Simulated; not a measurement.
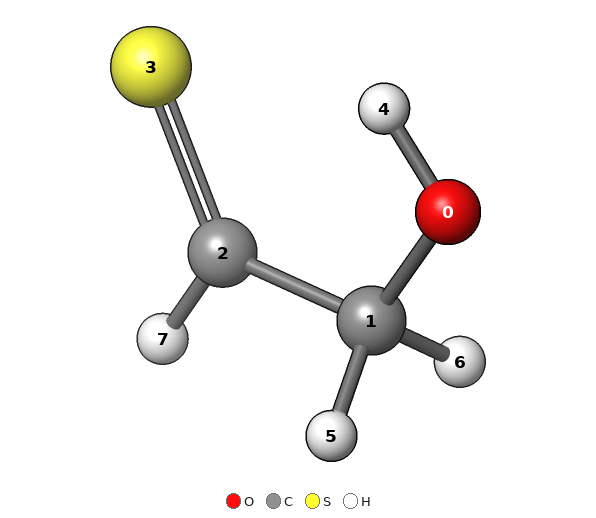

Starting geometry of the run. Atoms are numbered from 0, in the order of the input.

The calculation was set up as follows.

```yaml
crystal:
  periodic: [false, false, false]
  atoms:
    - {symbol: O, position_ang: [-1.055501, 0.870155, 0.630525]}
    - {symbol: C, position_ang: [0.245154, 0.476736, 0.370503]}
    - {symbol: C, position_ang: [0.384368, -0.699241, -0.524529]}
    - {symbol: S, position_ang: [-0.861023, -1.489536, -1.168447]}
    - {symbol: H, position_ang: [-1.631660, 0.256114, 0.142517]}
    - {symbol: H, position_ang: [0.777111, 0.234025, 1.306623]}
    - {symbol: H, position_ang: [0.820916, 1.299717, -0.087153]}
    - {symbol: H, position_ang: [1.412736, -1.005069, -0.725938]}
basis:
  gaussian: {orbitals: "6-31G*"}
hamiltonian: {xc: {name: revPBE}, dispersion: d3bjatm}
md: {timestep: 1 fs, n_steps: 30, ensemble: nve, temperature: 700, initial_velocities: maxwell_boltzmann, seed: 791}
```

Command:

```sh
dft run in.yaml --threads 2 --pin off --events-out ev --progress --plain --max-ram 4352MiB
```

What the program printed (its end):

```
mean field -15016.50441364 eV, -551.8463586490 hartree, gradient 2.4e-5 eV, S^2 0.000000; 1 other end points of the search recorded, 0 dependent functions left out
the calculation of the forces begins
reference -15016.50444200 eV, -551.8463596912 hartree; 20, 20 occupied and 52, 52 virtual orbitals, 855 factors
md step    30: t =    30.00 fs  T =   283.6 K  F+E_penalty+E_count = -15016.91623581 eV  E_kin = 0.219945 eV  conserved = -15016.69629118 eV  (30 SCF iters, 3 dispersion substeps)
Total energy: -15016.91626417 eV, -551.8614938768 hartree
Atom 0 at    -1.064955     0.900210     0.684400 Å, force     1.061376     0.970130     0.299251 eV/Å
Atom 1 at     0.234264     0.515454     0.331707 Å, force     1.660682     0.544666     1.142581 eV/Å
Atom 2 at     0.377564    -0.762648    -0.492952 Å, force     2.321618     1.286917     0.560292 eV/Å
Atom 3 at    -0.856991    -1.496466    -1.196243 Å, force    -1.268897    -0.924573    -0.601090 eV/Å
Atom 4 at    -1.449025     0.172569     0.228218 Å, force    -2.753868    -1.546619    -0.933188 eV/Å
Atom 5 at     0.828475     0.395493     1.277166 Å, force     0.066457    -0.346911    -0.189484 eV/Å
Atom 6 at     0.776515     1.377632    -0.136419 Å, force    -0.042194    -0.377645    -0.431432 eV/Å
Atom 7 at     1.455780    -1.123340    -0.617913 Å, force    -1.045174     0.394037     0.153070 eV/Å
Dipole moment:     0.449626    -0.032833     0.000055 e Å
```

The run converged.

Time and hardware: the calculation behind this (8 atoms in its input) needed 34 s (wall time) on 2 threads of Arm Neoverse V1. The host was shared, and the program was a development build.
